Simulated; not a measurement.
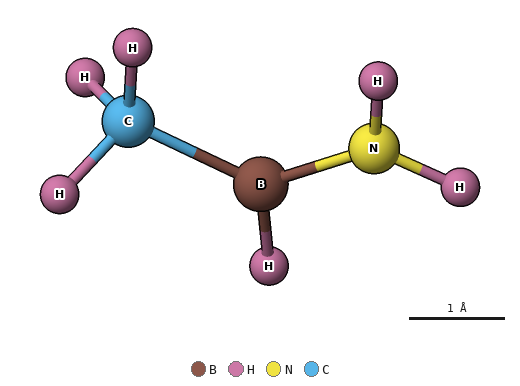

The structure as given in the input (ball-and-stick view, seen at a tilt). Bond lengths as drawn: B–C 1.59 Å, B–H 1.21 Å, B–N 1.41 Å, C–H 1.11 Å and H–N 1.02 Å.

CH6BN: molecular dynamics (part 1 of 5)

- system: CH6BN
- method: RKS BLYP/6-31G*

One setting was made poor on purpose. It belongs to a series of runs on one base structure; here: dynamics from the start.

## Input
```yaml
crystal:
  periodic: [false, false, false]
  atoms:
    - { symbol: B, position_ang: [0.036319, -0.15672, -0.069299] }
    - { symbol: H, position_ang: [0.068403, -0.479448, 1.094809] }
    - { symbol: "N", position_ang: [1.27524, -0.0233, -0.722877] }
    - { symbol: H, position_ang: [2.171405, -0.188689, -0.267413] }
    - { symbol: H, position_ang: [1.367903, 0.251595, -1.701479] }
    - { symbol: C, position_ang: [-1.340118, 0.102815, -0.812483] }
    - { symbol: H, position_ang: [-1.982663, -0.797152, -0.766638] }
    - { symbol: H, position_ang: [-1.913624, 0.898847, -0.300255] }
    - { symbol: H, position_ang: [-1.243064, 0.392052, -1.875066] }
basis:
  gaussian: { orbitals: "6-31G*" }
hamiltonian:
  xc: blyp
md:
  timestep: 0.5
  n_steps: 250
  ensemble: nvt_nose_hoover
  temperature: 3000.0
  initial_velocities: maxwell_boltzmann
  seed: 573296
  nose_hoover: { tau: 3.0, chain_length: 1 }
```

Hardware: 1 thread of Intel Xeon (Granite Rapids), 32 GiB of memory available, shared host.

Run as:
```bash
dft run input.yaml --threads 1 --pin off --max-ram 2048MiB --backend cpu --events-out ev --progress --plain --runs-dir out
```

## What the program printed
```
Engine: dft, x86_64-unknown-linux-gnu
Functional definition: BLYP
  parameter beta = 0.0042
  parameter a = 0.04918
  parameter b = 0.132
  parameter c = 0.2533
  parameter d = 0.349
  exchange = b88_x(beta = beta)
  correlation = lyp_c(a = a, b = b, c = c, d = d)
760 factors; their error is unknown
mean field evaluation 1: about -3289.3737 eV, gradient 7.2e1 eV
mean field evaluation 2: about -3268.0899 eV, gradient 1.1e2 eV
mean field evaluation 4: about -3300.3792 eV, gradient 7.3e0 eV
mean field evaluation 8: about -3300.4615 eV, gradient 2.6e-1 eV
mean field -3300.46165902 eV, -121.2897288355 hartree, gradient 4.7e-5 eV, S^2 0.000000; 0 other end points of the search recorded, 0 dependent functions left out
the calculation of the forces begins
reference -3300.46190075 eV, -121.2897377190 hartree; 12, 12 occupied and 45, 45 virtual orbitals, 760 factors
md step     0: t =     0.00 fs  T =  3000.0 K  F+E_penalty+E_count = -3300.46165902 eV  E_kin = 2.714460 eV  conserved = -3297.74719904 eV  (24 SCF iters)
these checks for a lower state are left out or cut short: starts, cluster_reference, orbital_swaps, neighbouring_geometries, increment
760 factors; their error is unknown
mean field evaluation 16: about -3300.4507 eV, gradient 2.1e0 eV
mean field -3300.42333548 eV, -121.2883204715 hartree, gradient 9.3e-6 eV, S^2 0.000000; 0 other end points of the search recorded, 0 dependent functions left out
the calculation of the forces begins
reference -3300.42357772 eV, -121.2883293739 hartree; 12, 12 occupied and 45, 45 virtual orbitals, 760 factors
md step     1: t =     0.50 fs  T =  2958.6 K  F+E_penalty+E_count = -3300.42333548 eV  E_kin = 2.677012 eV  conserved = -3297.74658181 eV  (28 SCF iters)
[... from here on the SCF iterations and repeated set-up lines of each step are left out, up to the last step ...]
md step     2: t =     1.00 fs  T =  2848.3 K  F+E_penalty+E_count = -3300.31924044 eV  E_kin = 2.577205 eV  conserved = -3297.74496279 eV  (29 SCF iters)
md step     3: t =     1.50 fs  T =  2700.4 K  F+E_penalty+E_count = -3300.17366912 eV  E_kin = 2.443419 eV  conserved = -3297.74296002 eV  (29 SCF iters)
md step     4: t =     2.00 fs  T =  2552.8 K  F+E_penalty+E_count = -3300.01620849 eV  E_kin = 2.309820 eV  conserved = -3297.74150365 eV  (29 SCF iters)
md step     5: t =     2.50 fs  T =  2433.4 K  F+E_penalty+E_count = -3299.86808338 eV  E_kin = 2.201810 eV  conserved = -3297.74117546 eV  (27 SCF iters)
md step     6: t =     3.00 fs  T =  2351.4 K  F+E_penalty+E_count = -3299.73373589 eV  E_kin = 2.127604 eV  conserved = -3297.74175341 eV  (28 SCF iters)
md step     7: t =     3.50 fs  T =  2299.9 K  F+E_penalty+E_count = -3299.60364097 eV  E_kin = 2.080955 eV  conserved = -3297.74247748 eV  (29 SCF iters)
md step     8: t =     4.00 fs  T =  2267.0 K  F+E_penalty+E_count = -3299.46477669 eV  E_kin = 2.051218 eV  conserved = -3297.74270290 eV  (28 SCF iters)
md step     9: t =     4.50 fs  T =  2246.4 K  F+E_penalty+E_count = -3299.31000713 eV  E_kin = 2.032627 eV  conserved = -3297.74226279 eV  (28 SCF iters)
md step    10: t =     5.00 fs  T =  2241.3 K  F+E_penalty+E_count = -3299.14120027 eV  E_kin = 2.027944 eV  conserved = -3297.74137346 eV  (29 SCF iters)
md step    11: t =     5.50 fs  T =  2262.3 K  F+E_penalty+E_count = -3298.96692993 eV  E_kin = 2.047015 eV  conserved = -3297.74037058 eV  (29 SCF iters)
md step    12: t =     6.00 fs  T =  2324.4 K  F+E_penalty+E_count = -3298.79815874 eV  E_kin = 2.103166 eV  conserved = -3297.73951874 eV  (29 SCF iters)
md step    13: t =     6.50 fs  T =  2442.2 K  F+E_penalty+E_count = -3298.64454396 eV  E_kin = 2.209724 eV  conserved = -3297.73893750 eV  (29 SCF iters)
md step    14: t =     7.00 fs  T =  2627.6 K  F+E_penalty+E_count = -3298.51249612 eV  E_kin = 2.377473 eV  conserved = -3297.73860256 eV  (30 SCF iters)
md step    15: t =     7.50 fs  T =  2887.7 K  F+E_penalty+E_count = -3298.40512219 eV  E_kin = 2.612890 eV  conserved = -3297.73839418 eV  (30 SCF iters)
md step    16: t =     8.00 fs  T =  3223.1 K  F+E_penalty+E_count = -3298.32349148 eV  E_kin = 2.916315 eV  conserved = -3297.73821210 eV  (27 SCF iters)
md step    17: t =     8.50 fs  T =  3623.4 K  F+E_penalty+E_count = -3298.26764600 eV  E_kin = 3.278559 eV  conserved = -3297.73814119 eV  (30 SCF iters)
md step    18: t =     9.00 fs  T =  4060.8 K  F+E_penalty+E_count = -3298.23491394 eV  E_kin = 3.674289 eV  conserved = -3297.73851139 eV  (29 SCF iters)
md step    19: t =     9.50 fs  T =  4480.5 K  F+E_penalty+E_count = -3298.21477400 eV  E_kin = 4.054083 eV  conserved = -3297.73957844 eV  (29 SCF iters)
md step    20: t =    10.00 fs  T =  4802.1 K  F+E_penalty+E_count = -3298.18549684 eV  E_kin = 4.345060 eV  conserved = -3297.74092588 eV  (28 SCF iters)
md step    21: t =    10.50 fs  T =  4943.7 K  F+E_penalty+E_count = -3298.12194538 eV  E_kin = 4.473161 eV  conserved = -3297.74141116 eV  (29 SCF iters)
md step    22: t =    11.00 fs  T =  4865.7 K  F+E_penalty+E_count = -3298.01466421 eV  E_kin = 4.402559 eV  conserved = -3297.74026168 eV  (29 SCF iters)
md step    23: t =    11.50 fs  T =  4597.1 K  F+E_penalty+E_count = -3297.88191077 eV  E_kin = 4.159588 eV  conserved = -3297.73830054 eV  (29 SCF iters)
md step    24: t =    12.00 fs  T =  4213.9 K  F+E_penalty+E_count = -3297.75586281 eV  E_kin = 3.812817 eV  conserved = -3297.73738687 eV  (29 SCF iters)
md step    25: t =    12.50 fs  T =  3787.9 K  F+E_penalty+E_count = -3297.65377238 eV  E_kin = 3.427350 eV  conserved = -3297.73829096 eV  (28 SCF iters)
md step    26: t =    13.00 fs  T =  3358.8 K  F+E_penalty+E_count = -3297.56659417 eV  E_kin = 3.039069 eV  conserved = -3297.73994637 eV  (28 SCF iters)
md step    27: t =    13.50 fs  T =  2943.4 K  F+E_penalty+E_count = -3297.47477847 eV  E_kin = 2.663204 eV  conserved = -3297.74096267 eV  (29 SCF iters)
md step    28: t =    14.00 fs  T =  2555.6 K  F+E_penalty+E_count = -3297.36836357 eV  E_kin = 2.312357 eV  conserved = -3297.74091419 eV  (29 SCF iters)
md step    29: t =    14.50 fs  T =  2213.4 K  F+E_penalty+E_count = -3297.25249628 eV  E_kin = 2.002689 eV  conserved = -3297.74018352 eV  (29 SCF iters)
md step    30: t =    15.00 fs  T =  1934.0 K  F+E_penalty+E_count = -3297.14104579 eV  E_kin = 1.749925 eV  conserved = -3297.73931564 eV  (29 SCF iters)
md step    31: t =    15.50 fs  T =  1729.3 K  F+E_penalty+E_count = -3297.04836478 eV  E_kin = 1.564698 eV  conserved = -3297.73867429 eV  (29 SCF iters)
md step    32: t =    16.00 fs  T =  1604.1 K  F+E_penalty+E_count = -3296.98433792 eV  E_kin = 1.451399 eV  conserved = -3297.73840986 eV  (28 SCF iters)
md step    33: t =    16.50 fs  T =  1557.8 K  F+E_penalty+E_count = -3296.95278073 eV  E_kin = 1.409567 eV  conserved = -3297.73853429 eV  (30 SCF iters)
md step    34: t =    17.00 fs  T =  1586.8 K  F+E_penalty+E_count = -3296.95165134 eV  E_kin = 1.435782 eV  conserved = -3297.73898610 eV  (30 SCF iters)
md step    35: t =    17.50 fs  T =  1685.3 K  F+E_penalty+E_count = -3296.97389509 eV  E_kin = 1.524885 eV  conserved = -3297.73966038 eV  (28 SCF iters)
md step    36: t =    18.00 fs  T =  1846.0 K  F+E_penalty+E_count = -3297.00850891 eV  E_kin = 1.670341 eV  conserved = -3297.74040653 eV  (30 SCF iters)
md step    37: t =    18.50 fs  T =  2060.3 K  F+E_penalty+E_count = -3297.04201448 eV  E_kin = 1.864194 eV  conserved = -3297.74102215 eV  (30 SCF iters)
md step    38: t =    19.00 fs  T =  2317.9 K  F+E_penalty+E_count = -3297.06070239 eV  E_kin = 2.097265 eV  conserved = -3297.74127958 eV  (29 SCF iters)
md step    39: t =    19.50 fs  T =  2608.2 K  F+E_penalty+E_count = -3297.05359139 eV  E_kin = 2.359910 eV  conserved = -3297.74101377 eV  (29 SCF iters)
md step    40: t =    20.00 fs  T =  2920.8 K  F+E_penalty+E_count = -3297.01514872 eV  E_kin = 2.642838 eV  conserved = -3297.74022371 eV  (29 SCF iters)
md step    41: t =    20.50 fs  T =  3245.9 K  F+E_penalty+E_count = -3296.94637320 eV  E_kin = 2.936925 eV  conserved = -3297.73908286 eV  (29 SCF iters)
md step    42: t =    21.00 fs  T =  3571.4 K  F+E_penalty+E_count = -3296.85367371 eV  E_kin = 3.231450 eV  conserved = -3297.73787783 eV  (28 SCF iters)
md step    43: t =    21.50 fs  T =  3880.0 K  F+E_penalty+E_count = -3296.74553447 eV  E_kin = 3.510682 eV  conserved = -3297.73705499 eV  (29 SCF iters)
md step    44: t =    22.00 fs  T =  4142.9 K  F+E_penalty+E_count = -3296.62596630 eV  E_kin = 3.748565 eV  conserved = -3297.73711706 eV  (29 SCF iters)
md step    45: t =    22.50 fs  T =  4316.2 K  F+E_penalty+E_count = -3296.48692173 eV  E_kin = 3.905378 eV  conserved = -3297.73798834 eV  (29 SCF iters)
md step    46: t =    23.00 fs  T =  4350.8 K  F+E_penalty+E_count = -3296.30940678 eV  E_kin = 3.936725 eV  conserved = -3297.73871925 eV  (29 SCF iters)
md step    47: t =    23.50 fs  T =  4218.7 K  F+E_penalty+E_count = -3296.07792949 eV  E_kin = 3.817168 eV  conserved = -3297.73835183 eV  (29 SCF iters)
md step    48: t =    24.00 fs  T =  3935.2 K  F+E_penalty+E_count = -3295.79586184 eV  E_kin = 3.560603 eV  conserved = -3297.73678017 eV  (30 SCF iters)
md step    49: t =    24.50 fs  T =  3556.9 K  F+E_penalty+E_count = -3295.48768537 eV  E_kin = 3.218382 eV  conserved = -3297.73457576 eV  (30 SCF iters)
md step    50: t =    25.00 fs  T =  3159.0 K  F+E_penalty+E_count = -3295.18936061 eV  E_kin = 2.858286 eV  conserved = -3297.73238079 eV  (30 SCF iters)
md step    51: t =    25.50 fs  T =  2809.6 K  F+E_penalty+E_count = -3294.93674551 eV  E_kin = 2.542140 eV  conserved = -3297.73059587 eV  (30 SCF iters)
md step    52: t =    26.00 fs  T =  2557.6 K  F+E_penalty+E_count = -3294.75834852 eV  E_kin = 2.314137 eV  conserved = -3297.72939193 eV  (30 SCF iters)
md step    53: t =    26.50 fs  T =  2431.1 K  F+E_penalty+E_count = -3294.67269913 eV  E_kin = 2.199716 eV  conserved = -3297.72882879 eV  (29 SCF iters)
md step    54: t =    27.00 fs  T =  2441.3 K  F+E_penalty+E_count = -3294.68799196 eV  E_kin = 2.208914 eV  conserved = -3297.72895737 eV  (30 SCF iters)
md step    55: t =    27.50 fs  T =  2584.6 K  F+E_penalty+E_count = -3294.80176923 eV  E_kin = 2.338598 eV  conserved = -3297.72987102 eV  (51 SCF iters)
md step    56: t =    28.00 fs  T =  2841.3 K  F+E_penalty+E_count = -3294.99946593 eV  E_kin = 2.570889 eV  conserved = -3297.73170725 eV  (29 SCF iters)
md step    57: t =    28.50 fs  T =  3170.0 K  F+E_penalty+E_count = -3295.25189877 eV  E_kin = 2.868236 eV  conserved = -3297.73457193 eV  (29 SCF iters)
md step    58: t =    29.00 fs  T =  3502.8 K  F+E_penalty+E_count = -3295.51351851 eV  E_kin = 3.169407 eV  conserved = -3297.73833057 eV  (27 SCF iters)
md step    59: t =    29.50 fs  T =  3751.9 K  F+E_penalty+E_count = -3295.72574307 eV  E_kin = 3.394757 eV  conserved = -3297.74222444 eV  (27 SCF iters)
md step    60: t =    30.00 fs  T =  3834.9 K  F+E_penalty+E_count = -3295.83181387 eV  E_kin = 3.469870 eV  conserved = -3297.74451021 eV  (28 SCF iters)
md step    61: t =    30.50 fs  T =  3720.6 K  F+E_penalty+E_count = -3295.80656980 eV  E_kin = 3.366475 eV  conserved = -3297.74291957 eV  (28 SCF iters)
md step    62: t =    31.00 fs  T =  3466.6 K  F+E_penalty+E_count = -3295.68885983 eV  E_kin = 3.136613 eV  conserved = -3297.73692333 eV  (28 SCF iters)
md step    63: t =    31.50 fs  T =  3204.3 K  F+E_penalty+E_count = -3295.58070616 eV  E_kin = 2.899339 eV  conserved = -3297.73028319 eV  (28 SCF iters)
md step    64: t =    32.00 fs  T =  3057.1 K  F+E_penalty+E_count = -3295.58496807 eV  E_kin = 2.766091 eV  conserved = -3297.72879327 eV  (27 SCF iters)
md step    65: t =    32.50 fs  T =  3051.0 K  F+E_penalty+E_count = -3295.72371352 eV  E_kin = 2.760583 eV  conserved = -3297.73356190 eV  (27 SCF iters)
md step    66: t =    33.00 fs  T =  3109.5 K  F+E_penalty+E_count = -3295.92681043 eV  E_kin = 2.813515 eV  conserved = -3297.73992449 eV  (28 SCF iters)
md step    67: t =    33.50 fs  T =  3129.6 K  F+E_penalty+E_count = -3296.09978764 eV  E_kin = 2.831716 eV  conserved = -3297.74355221 eV  (28 SCF iters)
md step    68: t =    34.00 fs  T =  3054.7 K  F+E_penalty+E_count = -3296.18819094 eV  E_kin = 2.763932 eV  conserved = -3297.74385091 eV  (28 SCF iters)
md step    69: t =    34.50 fs  T =  2889.3 K  F+E_penalty+E_count = -3296.18893122 eV  E_kin = 2.614297 eV  conserved = -3297.74229286 eV  (28 SCF iters)
md step    70: t =    35.00 fs  T =  2673.9 K  F+E_penalty+E_count = -3296.12878823 eV  E_kin = 2.419443 eV  conserved = -3297.74027757 eV  (28 SCF iters)
md step    71: t =    35.50 fs  T =  2456.1 K  F+E_penalty+E_count = -3296.04195277 eV  E_kin = 2.222321 eV  conserved = -3297.73850390 eV  (28 SCF iters)
md step    72: t =    36.00 fs  T =  2274.3 K  F+E_penalty+E_count = -3295.95812553 eV  E_kin = 2.057859 eV  conserved = -3297.73718597 eV  (30 SCF iters)
md step    73: t =    36.50 fs  T =  2154.5 K  F+E_penalty+E_count = -3295.89887753 eV  E_kin = 1.949411 eV  conserved = -3297.73634565 eV  (29 SCF iters)
md step    74: t =    37.00 fs  T =  2111.3 K  F+E_penalty+E_count = -3295.87760349 eV  E_kin = 1.910303 eV  conserved = -3297.73596476 eV  (29 SCF iters)
md step    75: t =    37.50 fs  T =  2150.9 K  F+E_penalty+E_count = -3295.90021608 eV  E_kin = 1.946147 eV  conserved = -3297.73603863 eV  (30 SCF iters)
md step    76: t =    38.00 fs  T =  2272.2 K  F+E_penalty+E_count = -3295.96549474 eV  E_kin = 2.055926 eV  conserved = -3297.73655417 eV  (29 SCF iters)
md step    77: t =    38.50 fs  T =  2466.3 K  F+E_penalty+E_count = -3296.06523529 eV  E_kin = 2.231603 eV  conserved = -3297.73743977 eV  (28 SCF iters)
md step    78: t =    39.00 fs  T =  2715.6 K  F+E_penalty+E_count = -3296.18498809 eV  E_kin = 2.457173 eV  conserved = -3297.73850116 eV  (28 SCF iters)
md step    79: t =    39.50 fs  T =  2993.9 K  F+E_penalty+E_count = -3296.30654047 eV  E_kin = 2.708962 eV  conserved = -3297.73942296 eV  (29 SCF iters)
md step    80: t =    40.00 fs  T =  3270.6 K  F+E_penalty+E_count = -3296.41295223 eV  E_kin = 2.959284 eV  conserved = -3297.73972217 eV  (29 SCF iters)
md step    81: t =    40.50 fs  T =  3518.8 K  F+E_penalty+E_count = -3296.49586940 eV  E_kin = 3.183877 eV  conserved = -3297.73913694 eV  (29 SCF iters)
md step    82: t =    41.00 fs  T =  3723.8 K  F+E_penalty+E_count = -3296.56070195 eV  E_kin = 3.369326 eV  conserved = -3297.73783697 eV  (28 SCF iters)
md step    83: t =    41.50 fs  T =  3883.5 K  F+E_penalty+E_count = -3296.62452324 eV  E_kin = 3.513876 eV  conserved = -3297.73655263 eV  (28 SCF iters)
md step    84: t =    42.00 fs  T =  4000.1 K  F+E_penalty+E_count = -3296.70535495 eV  E_kin = 3.619330 eV  conserved = -3297.73605235 eV  (28 SCF iters)
md step    85: t =    42.50 fs  T =  4069.1 K  F+E_penalty+E_count = -3296.81097780 eV  E_kin = 3.681796 eV  conserved = -3297.73641522 eV  (28 SCF iters)
md step    86: t =    43.00 fs  T =  4079.9 K  F+E_penalty+E_count = -3296.93734326 eV  E_kin = 3.691597 eV  conserved = -3297.73696953 eV  (28 SCF iters)
md step    87: t =    43.50 fs  T =  4025.4 K  F+E_penalty+E_count = -3297.07683338 eV  E_kin = 3.642290 eV  conserved = -3297.73732985 eV  (27 SCF iters)
md step    88: t =    44.00 fs  T =  3909.7 K  F+E_penalty+E_count = -3297.22474418 eV  E_kin = 3.537536 eV  conserved = -3297.73765422 eV  (28 SCF iters)
md step    89: t =    44.50 fs  T =  3744.9 K  F+E_penalty+E_count = -3297.37780296 eV  E_kin = 3.388474 eV  conserved = -3297.73829235 eV  (28 SCF iters)
md step    90: t =    45.00 fs  T =  3544.9 K  F+E_penalty+E_count = -3297.53002166 eV  E_kin = 3.207454 eV  conserved = -3297.73916328 eV  (29 SCF iters)
md step    91: t =    45.50 fs  T =  3322.6 K  F+E_penalty+E_count = -3297.67389463 eV  E_kin = 3.006328 eV  conserved = -3297.73990708 eV  (29 SCF iters)
md step    92: t =    46.00 fs  T =  3093.0 K  F+E_penalty+E_count = -3297.80537696 eV  E_kin = 2.798645 eV  conserved = -3297.74025926 eV  (48 SCF iters)
md step    93: t =    46.50 fs  T =  2873.9 K  F+E_penalty+E_count = -3297.92681572 eV  E_kin = 2.600333 eV  conserved = -3297.74026068 eV  (30 SCF iters)
md step    94: t =    47.00 fs  T =  2682.4 K  F+E_penalty+E_count = -3298.04539916 eV  E_kin = 2.427063 eV  conserved = -3297.74014534 eV  (29 SCF iters)
md step    95: t =    47.50 fs  T =  2531.5 K  F+E_penalty+E_count = -3298.16920066 eV  E_kin = 2.290591 eV  conserved = -3297.74013811 eV  (30 SCF iters)
md step    96: t =    48.00 fs  T =  2427.6 K  F+E_penalty+E_count = -3298.30370317 eV  E_kin = 2.196545 eV  conserved = -3297.74038292 eV  (29 SCF iters)
md step    97: t =    48.50 fs  T =  2369.8 K  F+E_penalty+E_count = -3298.44996693 eV  E_kin = 2.144236 eV  conserved = -3297.74091395 eV  (28 SCF iters)
md step    98: t =    49.00 fs  T =  2351.7 K  F+E_penalty+E_count = -3298.60449827 eV  E_kin = 2.127876 eV  conserved = -3297.74166587 eV  (29 SCF iters)
md step    99: t =    49.50 fs  T =  2363.6 K  F+E_penalty+E_count = -3298.76050750 eV  E_kin = 2.138642 eV  conserved = -3297.74248209 eV  (29 SCF iters)
md step   100: t =    50.00 fs  T =  2395.3 K  F+E_penalty+E_count = -3298.91029945 eV  E_kin = 2.167302 eV  conserved = -3297.74314273 eV  (29 SCF iters)
md step   101: t =    50.50 fs  T =  2439.2 K  F+E_penalty+E_count = -3299.04831698 eV  E_kin = 2.207055 eV  conserved = -3297.74345783 eV  (29 SCF iters)
md step   102: t =    51.00 fs  T =  2492.7 K  F+E_penalty+E_count = -3299.17350593 eV  E_kin = 2.255477 eV  conserved = -3297.74342574 eV  (29 SCF iters)
md step   103: t =    51.50 fs  T =  2557.2 K  F+E_penalty+E_count = -3299.28892143 eV  E_kin = 2.313769 eV  conserved = -3297.74332184 eV  (29 SCF iters)
md step   104: t =    52.00 fs  T =  2633.3 K  F+E_penalty+E_count = -3299.39765566 eV  E_kin = 2.382691 eV  conserved = -3297.74351220 eV  (29 SCF iters)
md step   105: t =    52.50 fs  T =  2716.5 K  F+E_penalty+E_count = -3299.49788414 eV  E_kin = 2.457931 eV  conserved = -3297.74405752 eV  (29 SCF iters)
md step   106: t =    53.00 fs  T =  2795.9 K  F+E_penalty+E_count = -3299.58235325 eV  E_kin = 2.529817 eV  conserved = -3297.74456614 eV  (29 SCF iters)
md step   107: t =    53.50 fs  T =  2861.2 K  F+E_penalty+E_count = -3299.64409147 eV  E_kin = 2.588916 eV  conserved = -3297.74456505 eV  (29 SCF iters)
md step   108: t =    54.00 fs  T =  2909.6 K  F+E_penalty+E_count = -3299.68319889 eV  E_kin = 2.632707 eV  conserved = -3297.74399949 eV  (29 SCF iters)
md step   109: t =    54.50 fs  T =  2947.2 K  F+E_penalty+E_count = -3299.70780337 eV  E_kin = 2.666683 eV  conserved = -3297.74331102 eV  (29 SCF iters)
md step   110: t =    55.00 fs  T =  2982.4 K  F+E_penalty+E_count = -3299.72795859 eV  E_kin = 2.698530 eV  conserved = -3297.74305299 eV  (29 SCF iters)
md step   111: t =    55.50 fs  T =  3017.6 K  F+E_penalty+E_count = -3299.74776077 eV  E_kin = 2.730390 eV  conserved = -3297.74345016 eV  (29 SCF iters)
md step   112: t =    56.00 fs  T =  3045.4 K  F+E_penalty+E_count = -3299.76199713 eV  E_kin = 2.755548 eV  conserved = -3297.74426362 eV  (28 SCF iters)
md step   113: t =    56.50 fs  T =  3052.3 K  F+E_penalty+E_count = -3299.75940966 eV  E_kin = 2.761819 eV  conserved = -3297.74501896 eV  (28 SCF iters)
md step   114: t =    57.00 fs  T =  3026.7 K  F+E_penalty+E_count = -3299.72944256 eV  E_kin = 2.738633 eV  conserved = -3297.74536090 eV  (27 SCF iters)
md step   115: t =    57.50 fs  T =  2964.9 K  F+E_penalty+E_count = -3299.66744156 eV  E_kin = 2.682665 eV  conserved = -3297.74522862 eV  (27 SCF iters)
md step   116: t =    58.00 fs  T =  2872.3 K  F+E_penalty+E_count = -3299.57563588 eV  E_kin = 2.598948 eV  conserved = -3297.74478164 eV  (28 SCF iters)
md step   117: t =    58.50 fs  T =  2760.9 K  F+E_penalty+E_count = -3299.46076967 eV  E_kin = 2.498125 eV  conserved = -3297.74423054 eV  (28 SCF iters)
md step   118: t =    59.00 fs  T =  2644.1 K  F+E_penalty+E_count = -3299.33081480 eV  E_kin = 2.392463 eV  conserved = -3297.74371835 eV  (28 SCF iters)
md step   119: t =    59.50 fs  T =  2534.1 K  F+E_penalty+E_count = -3299.19262993 eV  E_kin = 2.292882 eV  conserved = -3297.74328101 eV  (29 SCF iters)
md step   120: t =    60.00 fs  T =  2440.1 K  F+E_penalty+E_count = -3299.05123944 eV  E_kin = 2.207886 eV  conserved = -3297.74287356 eV  (29 SCF iters)
md step   121: t =    60.50 fs  T =  2369.6 K  F+E_penalty+E_count = -3298.91038279 eV  E_kin = 2.144042 eV  conserved = -3297.74244351 eV  (29 SCF iters)
```

Time and hardware: the BLYP/6-31G* dynamics run behind this (9 atoms in its input) needed 2.6 min (wall time) on one thread of Intel Xeon 6975P-C (Granite Rapids). The machine was shared with other jobs. The program was a development build.
